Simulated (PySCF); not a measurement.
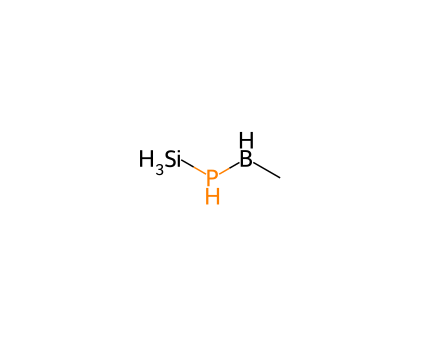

The geometry was computed by an optimisation with GFN2-xTB. No frequency run is at hand to confirm it as a minimum. Properties computed with PBE0/def2-SVPD, gas phase (PySCF 2.14.0). Excitations: vertical, linear response.

What does the calculation give?

The species is CH8BPSi (`CBP[SiH3]`).
- dipole moment: 0.88 D
- HOMO energy (Kohn–Sham orbital): −7.26 eV
- LUMO energy (Kohn–Sham orbital): −1.40 eV
- HOMO–LUMO gap: 5.86 eV
- mean static polarisability: 84.3 bohr³
- lowest vertical singlet excitation: 4.79 eV
- its oscillator strength: 0.056
- brightest of the 6 lowest singlets: 5.95 eV
- its oscillator strength: 0.07

The geometry is semi-empirical. Around B, P, Si such bond lengths and angles can be off by a tenth of an ångström or more and by several degrees, and values that hang on the shape move with them.

A run of the TDDFT PBE0/def2-SVPD calculation behind this (12 atoms in its input) took 15 s on one thread of Arm Neoverse V1, with a peak memory of 0.67 GiB. The host was shared with other jobs.
